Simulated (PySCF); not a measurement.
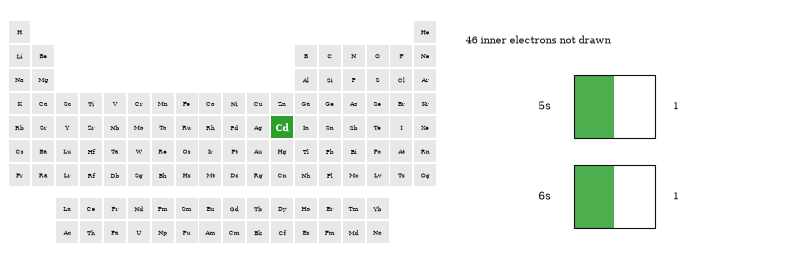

Fig. 1: Left, the place of cadmium in the periodic table; right, the outer shells of the nominal configuration: a box for each of the 2l + 1 orbitals, shaded by the share of the shell that is filled, with the electron count at the right.

**Atomic calculation for Cd**

Cd, configuration 1s2 2s2 2p6 3s2 3p6 3d10 4s2 4p6 4d10 5s1 6s1, multiplicity 3. Computed at this level: unrestricted LDA, aug-cc-pwCVDZ-PP with ECP28, scalar-relativistic core potential (PySCF).

### The input
```python
from pyscf import gto, scf, dft, mp, cc
mol = gto.M(atom="Cd 0 0 0", charge=0, spin=2, symmetry="D2h",
            basis="aug-cc-pwCVDZ-PP",
            ecp="aug-cc-pwCVDZ-PP")
mf = dft.UKS(mol, xc="LDA,VWN")
mf.irrep_nelec = {'Ag': (5, 3), 'B1g': (1, 1), 'B2g': (1, 1), 'B3g': (1, 1), 'B1u': (1, 1), 'B2u': (1, 1), 'B3u': (1, 1)}
mf.kernel()
```

The script is an equivalent of what the driver set up; the driver started from orbitals of its own, so the log can be shorter than this script's would be, and it computed the properties (radii, ⟨L²⟩, response) afterwards. It held the occupations shell by shell, which the script's counts by irreducible representation don't always enforce.

### Log (extracts)
```
damping factor = 0
level_shift factor = 0
DIIS = <class 'pyscf.scf.diis.CDIIS'>
diis_start_cycle = 1
diis_space = 10
diis_damp = 0
SCF conv_tol = 1e-09
SCF conv_tol_grad = None
number electrons alpha = 11  beta = 9
XC functionals = LDA,VWN
    P. A. M. Dirac.,  Math. Proc. Cambridge Philos. Soc. 26, 376 (1930)
    F. Bloch.,  Z. Phys. 57, 545 (1929)
    S. H. Vosko, L. Wilk, and M. Nusair.,  Can. J. Phys. 58, 1200 (1980)
cycle= 1 E= -167.192742766  delta_E= -0.00625  |g|= 0.203  |ddm|= 1.12
cycle= 2 E= -167.185508112616  delta_E= 0.00723  |g|= 0.281  |ddm|= 0.585
cycle= 3 E= -167.201888422112  delta_E= -0.0164  |g|= 0.0059  |ddm|= 0.345
cycle= 4 E= -167.201897970883  delta_E= -9.55e-06  |g|= 0.000274  |ddm|= 0.0133
cycle= 5 E= -167.201897990758  delta_E= -1.99e-08  |g|= 8.17e-06  |ddm|= 0.000889
cycle= 6 E= -167.201897990787  delta_E= -2.92e-11  |g|= 4.92e-07  |ddm|= 7.29e-05
converged SCF energy = -167.201897990787  <S^2> = 2.000658  2S+1 = 3.0004387
```

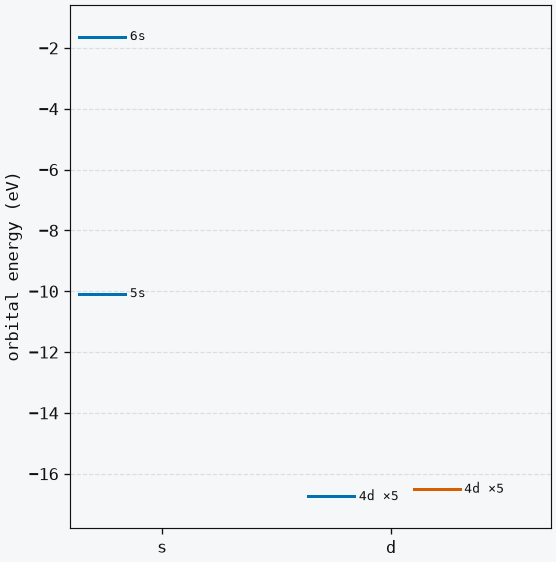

Fig. 2: Orbital energies of the mean field, from the top down to −16.7 eV, by angular momentum, α spin at the left of each column and β at the right; ×n counts the orbitals under one label. Empty levels that the record names by l alone aren't drawn. The highest filled orbital is 6s α at −1.64 eV, the lowest empty one s β at −9.21 eV.

### Summary

| quantity | value |
| --- | --- |
| outcome | converged |
| total energy (valence electrons, under a core potential) | −167.201898 hartree |
| ⟨S²⟩ | 2.001 |
| SCF iterations | 6 |
| hardware | 1 CPU thread, shared host |
| CPU time | 0.85 s (integrals apart) |

### Notes

The driver held the occupations shell by shell, and empty p levels lie below the filled 6s. This is not the ground configuration of the species.
